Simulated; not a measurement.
## Electronic structure of CH5BSi2 in real space

Input

```
crystal:
  periodic: [false, false, false]
  atoms:
    - {symbol: Si, position_ang: [0.847801, 1.383994, -1.257662]}
    - {symbol: C, position_ang: [0.344427, 0.156429, -0.059008]}
    - {symbol: B, position_ang: [1.203986, 1.267615, 0.557555]}
    - {symbol: Si, position_ang: [-0.962893, -1.062715, 0.563274]}
    - {symbol: H, position_ang: [0.585652, 1.470262, -2.715358]}
    - {symbol: H, position_ang: [1.694325, 1.622529, 1.575626]}
    - {symbol: H, position_ang: [0.733624, -0.952583, -0.033262]}
    - {symbol: H, position_ang: [-1.117631, -2.123289, -0.485826]}
    - {symbol: H, position_ang: [-0.396334, -1.785308, 1.750009]}
basis:
  gaussian: {orbitals: def2-TZVPP}
hamiltonian: {xc: pbe0, dispersion: d4}
output: {orbitals: {seedname: orbitals}}
```

Run with:

```sh
dft run in.yaml --threads 2 --pin off --events-out ev --progress --plain --max-ram 4352MiB
```

Geometry: PBE0-D4/def2-TZVP.

All numbers below come from RKS PBE0-D4/def2-TZVPP.

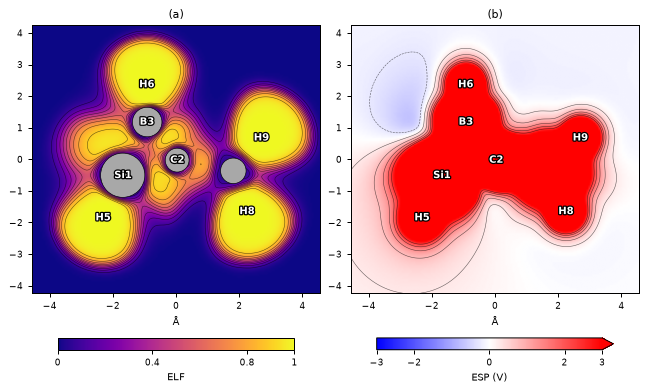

Figure 1. (a) electron localisation function; (b) electrostatic potential on the plane of atoms Si1, B3 and C2. Grey discs cover the atomic cores in the ELF map.

Q: Interpret the plot.

A: The section cuts through Si, C, B and H sites.
C–B (1.53 Å): the ELF peaks at about 0.90 between the atoms, as expected for localised, covalent bonding.
C–Si (1.79 Å): the ELF peaks at about 0.85 between the atoms; a covalent bond.
Si–B (1.85 Å): the ELF peaks at about 0.75 in the valence shell of B, 0.8 Å from its nucleus, and is about 0.60 at the midpoint.
B–H (1.18 Å): the ELF climbs to about 1 towards the hydrogen, as it does in any bond to H: an ordinary covalent bond to hydrogen.
Si–H (1.48 Å): the ELF climbs to about 1 towards the hydrogen.
In this plane, outside the dense part of the molecule, the potential is most negative (−0.7 V) near H6.

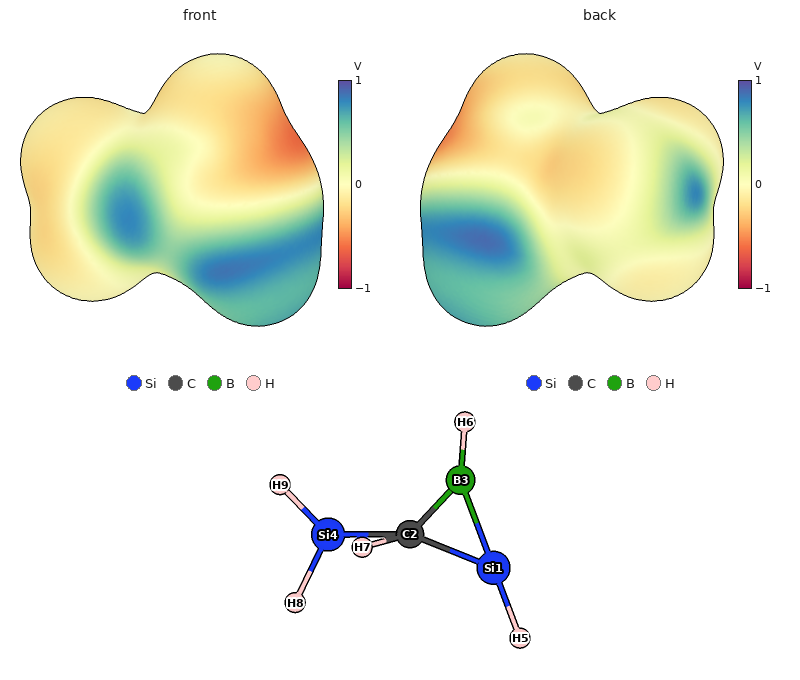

Figure 2. The molecular electrostatic potential painted on the density surface at 0.001 e/bohr³, seen from the front and from behind; red is negative and blue positive. The bare structure is drawn below in the same view.

Q: Describe the electrostatic potential map.

A: The most negative region (about −0.6 V, or −14 kcal/mol for a unit charge) lies over H6, the most positive (about +0.9 V, or +21 kcal/mol for a unit charge) over Si1.

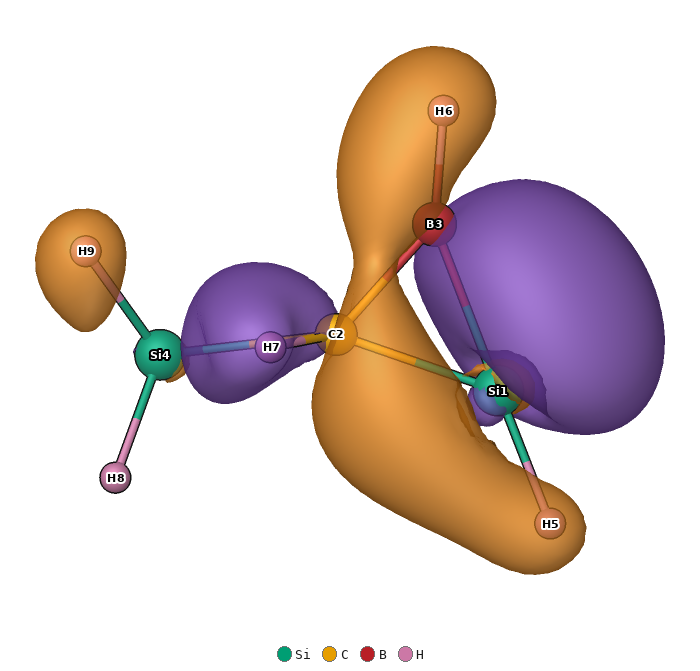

Figure 3. The HOMO−1 at ±0.1 Å⁻³ᐟ² (orange and purple are the two phases), seen across its widest extent.

Q: Describe this orbital and give its energy.

A: Its weight (Hirshfeld) is mainly on Si1 (about 45 %), B3 (about 25 %) and C2 (about 15 %). Its energy is −7.41 eV.

Run time: the PBE0-D4/def2-TZVPP run behind this (9 atoms in its input) took 4.2 s of wall time on 2 threads of Arm Neoverse V1. The host was shared with other jobs. The program was a development build.
